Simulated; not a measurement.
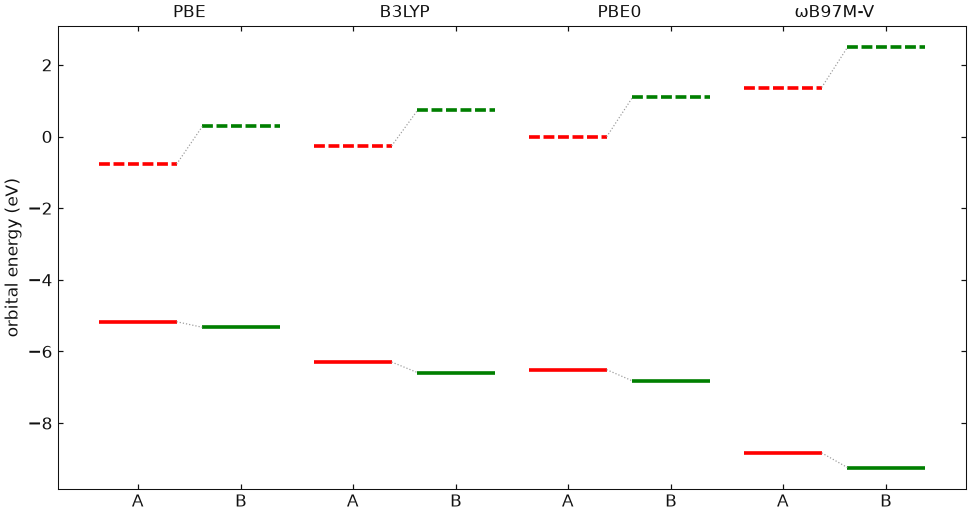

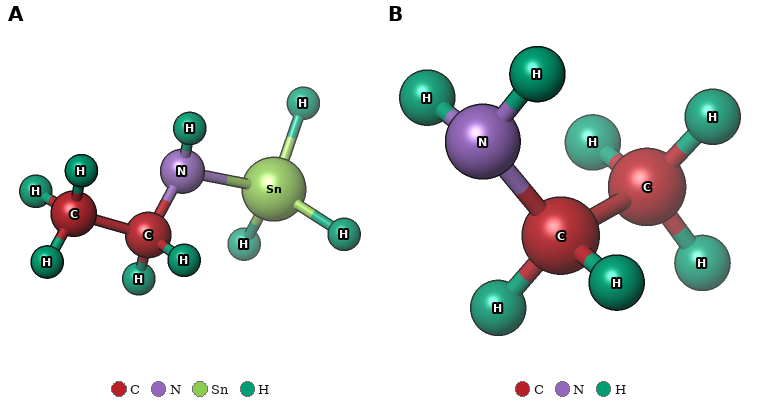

One change: A, C₂H₉NSn (SMILES CC[NH][SnH3]), becomes B, C₂H₇N (SMILES CCN). SnH₃ on N is replaced by H. HOMO (solid) and LUMO (dashed) computed in def2-TZVPP at PBE0-D4/def2-TZVP geometries, both minima by their frequencies, gas phase. Empty levels above zero depend strongly on the basis.

**What does the change do to HOMO and LUMO?**

PBE: the HOMO falls by 0.15 eV, the LUMO rises by 1.06 eV, and the separation goes from 4.40 to 5.61 eV. B3LYP: the HOMO falls by 0.29 eV, the LUMO rises by 0.99 eV, and the separation goes from 6.03 to 7.32 eV. PBE0: the HOMO falls by 0.31 eV, the LUMO rises by 1.10 eV, and the separation goes from 6.50 to 7.91 eV. ωB97M-V: the HOMO falls by 0.41 eV, the LUMO rises by 1.12 eV, and the separation goes from 10.20 to 11.73 eV.

**Do the functionals agree on the effect?**

They agree on the direction for both levels; the HOMO shift lies between −0.41 and −0.15 eV and the LUMO shift between 0.99 and 1.12 eV, while the separations themselves differ by up to 6.1 eV between functionals.

Known limits of this run: core potentials past krypton; spin-orbit coupling is left out, and with Sn it can shift these values; one conformer of each flexible molecule.
